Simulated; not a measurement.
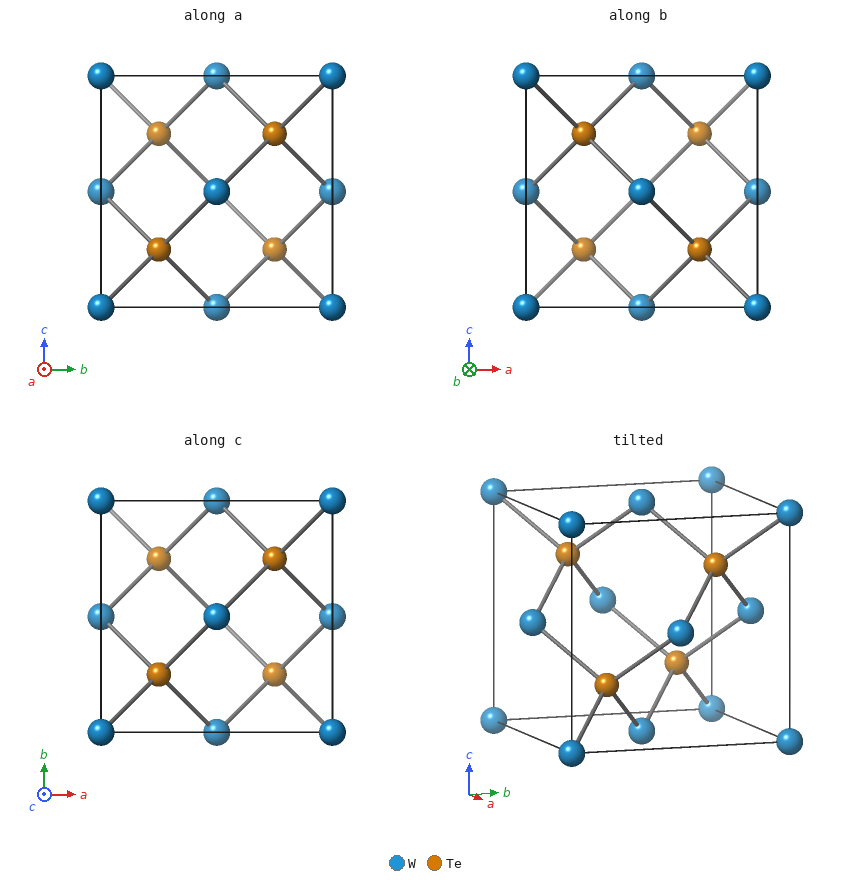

The image is a ball-and-stick drawing of a crystal, viewed along the a axis, along the b axis, along the c axis and slightly off an axis. The frame is the conventional unit cell; atoms at its boundary are shown with their periodic copies.

Lattice parameters: a = 6.1237 Å, b = 6.1237 Å, c = 6.1237 Å, α = 90.000°, β = 90.000°, γ = 90.000°.

Q: Transcribe the picture into a CIF with its space group and independent sites.

A:
```cif
data_structure
_symmetry_space_group_name_H-M 'F -4 3 m'
_symmetry_Int_Tables_number 216
_cell_length_a 6.1237
_cell_length_b 6.1237
_cell_length_c 6.1237
_cell_angle_alpha 90.000
_cell_angle_beta 90.000
_cell_angle_gamma 90.000
_cell_volume 229.63
loop_
_atom_site_label
_atom_site_type_symbol
_atom_site_symmetry_multiplicity
_atom_site_Wyckoff_symbol
_atom_site_fract_x
_atom_site_fract_y
_atom_site_fract_z
_atom_site_occupancy
W1 W 4 a 0.0000 0.0000 0.0000 1
Te1 Te 4 d 0.2500 0.2500 0.7500 1
```

Starting structure: a structure type filled with these elements by a generator (whether the compound takes this form wasn't checked). Earlier steps of the study may have refined or changed the cell and positions. The program was used for an electronic-structure calculation on it.

The run behind this (2 atoms in its input) took 80 s on one thread of Intel Xeon Platinum 8488C (Sapphire Rapids), with a peak memory of 0.63 GiB. Command: `dft run input.yaml --threads 1 --pin off --max-ram 2560MiB --backend cpu --events-out ev --progress --plain --runs-dir out`. The host was shared, and the program was a development build.
